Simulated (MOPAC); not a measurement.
Energy and gradient calculation of C$_{2}$F$_{2}$N

System: C$_{2}$F$_{2}$N, multiplicity 2, SMILES N#C[C](F)F.
Method: RM1, UHF (MOPAC 23.2.5).

The geometry comes from this level: GFN2-xTB.

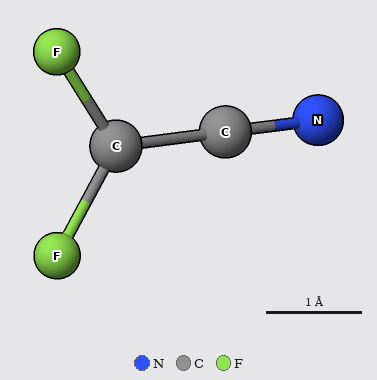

Figure 1. The structure (ball-and-stick view, seen at a tilt). Bond lengths as drawn: C–C 1.37 Å, C–F 1.32 Å and C–N 1.16 Å.

## Input (c2f2n.mop)
```
1SCF CHARGE=0 GRADIENTS UHF BONDS DISP RM1 AUX(PRECISION=6) THREADS=1
C2F2N

N      0.896410 +1    -0.882410 +1     1.606550 +1
C      0.387400 +1    -0.383440 +1     0.692790 +1
C     -0.211830 +1     0.208470 +1    -0.382750 +1
F     -1.108750 +1    -0.386750 +1    -1.144440 +1
F      0.036780 +1     1.444120 +1    -0.772140 +1
```

Run on 1 thread of Arm Neoverse N1, 54 GiB of memory available, shared host.

Launched with:
```bash
mopac c2f2n.mop
```

## What the program printed
```
MOPAC v23.2.5
RM1 CALCULATION RESULTS

 *  RM1        - The RM1 Hamiltonian to be used
 *  UHF        - UNRESTRICTED HARTREE-FOCK CALCULATION
 *
 *
 *
 *                 CHARGE ON SYSTEM = 0
 *
 *
 *
 *  1SCF       - DO 1 SCF AND THEN STOP
 *  THREADS=1  - MULTI-THREADING NOT USED
 *  AUX        - OUTPUT AUXILIARY INFORMATION
 *  GRADIENTS  - ALL GRADIENTS TO BE PRINTED
 *  DISP       - PRINT DISPERSION AND HYDROGEN BOND ENERGIES
 *  BONDS      - FINAL BOND-ORDER MATRIX TO BE PRINTED
1SCF CHARGE=0 GRADIENTS UHF BONDS DISP RM1 AUX(PRECISION=6) THREADS=1
 C2F2N

   ATOM   CHEMICAL          X               Y               Z
  NUMBER   SYMBOL      (ANGSTROMS)     (ANGSTROMS)     (ANGSTROMS)

     1       N          0.89641000  *  -0.88241000  *   1.60655000  *
     2       C          0.38740000  *  -0.38344000  *   0.69279000  *
     3       C         -0.21183000  *   0.20847000  *  -0.38275000  *
     4       F         -1.10875000  *  -0.38675000  *  -1.14444000  *
     5       F          0.03678000  *   1.44412000  *  -0.77214000  *

          CARTESIAN COORDINATES

    NO.       ATOM           X           Y           Z

     1         N          0.8964     -0.8824      1.6065
     2         C          0.3874     -0.3834      0.6928
     3         C         -0.2118      0.2085     -0.3828
     4         F         -1.1088     -0.3868     -1.1444
     5         F          0.0368      1.4441     -0.7721

           Empirical Formula: C2 N F2  =     5 atoms

      MOLECULAR POINT GROUP   :   C2v

          UHF CALCULATION, NO. OF ALPHA ELECTRONS =   14
                           NO. OF BETA  ELECTRONS =   13

 -------------------------------------------------------------------------------
 1SCF CHARGE=0 GRADIENTS UHF BONDS DISP RM1 AUX(PRECISION=6) THREADS=1
 C2F2N

     1SCF WAS SPECIFIED, SO BFGS WAS NOT USED
     SCF FIELD WAS ACHIEVED

                              RM1 CALCULATION

          FINAL HEAT OF FORMATION =        -38.64659 KCAL/MOL =    -161.69732 KJ/MOL

          TOTAL ENERGY            =     -33046.89577 KCAL/MOL = ELECTRONIC ENERGY + CORE-CORE REPULSION
          ENERGY OF ATOMS         =      33008.24918 KCAL/MOL
                              SUM =        -38.64659 KCAL/MOL
          DISPERSION ENERGY       =          0.00000 KCAL/MOL
                              SUM =        -38.64659 KCAL/MOL = FINAL HEAT OF FORMATION

          TOTAL ENERGY            =      -1433.04903 EV
          ELECTRONIC ENERGY       =      -3279.40341 EV
          CORE-CORE REPULSION     =       1846.35438 EV
          COSMO AREA              =         95.43 SQUARE ANGSTROMS
          COSMO VOLUME            =         76.81 CUBIC ANGSTROMS

          GRADIENT NORM           =         87.53510          =       39.14689 PER ATOM
          IONIZATION POTENTIAL    =         10.372198 EV
          ALPHA SOMO LUMO (EV)    =        -10.372  0.396
          BETA  SOMO LUMO (EV)    =        -14.469 -1.122
          NO. OF ALPHA ELECTRONS  =         14
          NO. OF BETA  ELECTRONS  =         13
          MOLECULAR WEIGHT        =         76.0255         POINT GROUP:  C2v

          MOLECULAR DIMENSIONS (Angstroms)

            Atom       Atom       Distance
            F     4    N     1     3.44010
            F     5    N     1     2.07621
            F     5    C     3     0.00320

          SCF CALCULATIONS        =          1

          WALL-CLOCK TIME         =      0.016 SECONDS
          COMPUTATION TIME        =      0.013 SECONDS

          LARGEST ATOMIC GRADIENTS

          Atom     Label                     Cartesian Gradients           Cartesian Coordinates       |Gradient|
                                           X          Y          Z        X          Y          Z

             3       C                  28.695    -29.070     52.125   -0.21183    0.20847   -0.38275     66.223
             2       C                 -19.580     19.222    -35.545    0.38740   -0.38344    0.69279     44.903
             5       F                   9.283     23.021     -1.558    0.03678    1.44412   -0.77214     24.872
             4       F                 -15.211    -16.426     -9.419   -1.10875   -0.38675   -1.14444     24.288
             1       N                  -3.187      3.252     -5.602    0.89641   -0.88241    1.60655      7.219

       FINAL  POINT  AND  DERIVATIVES

   PARAMETER     ATOM    TYPE            VALUE        GRADIENT
      1          1  N    CARTESIAN X     0.896410     -3.186812  KCAL/ANGSTROM
      2          1  N    CARTESIAN Y    -0.882410      3.251724  KCAL/ANGSTROM
      3          1  N    CARTESIAN Z     1.606550     -5.602361  KCAL/ANGSTROM
      4          2  C    CARTESIAN X     0.387400    -19.579923  KCAL/ANGSTROM
      5          2  C    CARTESIAN Y    -0.383440     19.222491  KCAL/ANGSTROM
      6          2  C    CARTESIAN Z     0.692790    -35.544971  KCAL/ANGSTROM
      7          3  C    CARTESIAN X    -0.211830     28.694911  KCAL/ANGSTROM
      8          3  C    CARTESIAN Y     0.208470    -29.069560  KCAL/ANGSTROM
      9          3  C    CARTESIAN Z    -0.382750     52.124911  KCAL/ANGSTROM
     10          4  F    CARTESIAN X    -1.108750    -15.211334  KCAL/ANGSTROM
     11          4  F    CARTESIAN Y    -0.386750    -16.426084  KCAL/ANGSTROM
     12          4  F    CARTESIAN Z    -1.144440     -9.419090  KCAL/ANGSTROM
     13          5  F    CARTESIAN X     0.036780      9.283159  KCAL/ANGSTROM
     14          5  F    CARTESIAN Y     1.444120     23.021429  KCAL/ANGSTROM
     15          5  F    CARTESIAN Z    -0.772140     -1.558489  KCAL/ANGSTROM

   ATOM   CHEMICAL          X               Y               Z
  NUMBER   SYMBOL      (ANGSTROMS)     (ANGSTROMS)     (ANGSTROMS)

     1       N          0.89641000  *  -0.88241000  *   1.60655000  *
     2       C          0.38740000  *  -0.38344000  *   0.69279000  *
     3       C         -0.21183000  *   0.20847000  *  -0.38275000  *
     4       F         -1.10875000  *  -0.38675000  *  -1.14444000  *
     5       F          0.03678000  *   1.44412000  *  -0.77214000  *

                             CARTESIAN COORDINATES

   1    N        0.896410000    -0.882410000     1.606550000
   2    C        0.387400000    -0.383440000     0.692790000
   3    C       -0.211830000     0.208470000    -0.382750000
   4    F       -1.108750000    -0.386750000    -1.144440000
   5    F        0.036780000     1.444120000    -0.772140000

           Empirical Formula: C2 N F2  =     5 atoms

      MOLECULAR POINT GROUP   :   C2v

          ALPHA EIGENVALUES
 -44.21444 -42.63821 -38.12041 -29.26858 -22.50542 -20.86000 -19.90036 -17.67393
 -17.42612 -17.01833 -15.51737 -14.92297 -14.90140 -10.37220   0.39585   0.73459
   1.08218   3.62621   4.11559   4.96903

           BETA EIGENVALUES
 -43.99381 -42.52859 -37.45759 -28.64289 -22.34603 -20.78879 -19.24216 -17.32540
 -17.05776 -17.02542 -14.75987 -14.74362 -14.46884  -1.12170   0.56984   1.51998
   1.74980   3.95568   4.46228   5.19842

              NET ATOMIC CHARGES AND DIPOLE CONTRIBUTIONS

  ATOM NO.   TYPE          CHARGE      No. of ELECS.   s-Pop       p-Pop
    1          N          -0.054623        5.0546     1.84886     3.20576
    2          C          -0.009445        4.0094     1.17262     2.83682
    3          C           0.295649        3.7044     1.10071     2.60364
    4          F          -0.115611        7.1156     1.90923     5.20638
    5          F          -0.115970        7.1160     1.90941     5.20656
 DIPOLE           X         Y         Z       TOTAL
 POINT-CHG.     0.042    -0.045     0.069     0.092
 HYBRID        -0.386     0.377    -0.681     0.868
 SUM           -0.344     0.332    -0.612     0.776

          ATOMIC ORBITAL ELECTRON POPULATIONS

     Atom    s        px        py        pz
    1  N   1.84886   1.06844   1.04613   1.09120
    2  C   1.17262   0.95402   0.95701   0.92580
    3  C   1.10071   0.93362   0.76888   0.90114
    4  F   1.90923   1.64254   1.82985   1.73398
    5  F   1.90941   1.92438   1.38530   1.89688

                    (SZ)    =    0.500000
                    (S**2)  =    0.780156

          ATOMIC ORBITAL SPIN POPULATIONS

    Atom   Total    s     px     py     pz
         Atomic
    1  N  0.3172  0.009  0.149  0.071  0.088
    2  C -0.2504 -0.018 -0.100 -0.063 -0.069
    3  C  0.8399  0.034  0.418  0.103  0.286
    4  F  0.0467  0.001  0.026  0.003  0.017
    5  F  0.0466  0.001  0.035 -0.011  0.022

          BONDING CONTRIBUTION OF EACH ALPHA M.O.

  0.3670  0.2678  0.6706  0.6603  0.6037  0.6266  0.0743  0.0035  0.1582  0.1365
  0.7939  0.4790  0.9739  0.1904 -0.9961 -1.0622 -1.1267 -0.9795 -0.9012 -0.9401

          BONDING CONTRIBUTION OF EACH BETA  M.O.

  0.3657  0.2711  0.7099  0.6781  0.5885  0.6063  0.4139  0.1504  0.1372  0.1299
  0.9605  0.9862  0.4327 -0.6648 -0.9961 -1.1210 -0.8470 -0.9668 -0.8890 -0.9459

            (VALENCIES)   BOND ORDERS

     1  N     (3.015)     2  C 2.880     3  C 0.032     5  F 0.012     4  F 0.012

     2  C     (3.958)     1  N 2.880     3  C 1.072     4  F 0.025     5  F 0.025

     3  C     (3.846)     2  C 1.072     4  F 1.024     5  F 1.023     1  N 0.032

     4  F     (1.155)     3  C 1.024     5  F 0.049     2  C 0.025     1  N 0.012

     5  F     (1.154)     3  C 1.023     4  F 0.049     2  C 0.025     1  N 0.012

 *                    *
 * JOB ENDED NORMALLY *
 *                    *

 TOTAL JOB TIME:             0.02 SECONDS

 == MOPAC DONE ==
```

## Key numbers

| quantity | value |
| --- | --- |
| outcome | converged |
| total energy | −52.663580 hartree |
| dispersion energy | 0.000000 hartree |
| heat of formation | −38.65 kcal/mol |
| basis functions | 20 |
| largest force | 2.872 eV/Å |
| ⟨S²⟩ | 0.780 |
| dipole moment | 0.78 D |
| peak memory | 0.073 GiB |

## Remarks

MOPAC's energies along a path are heats of formation.
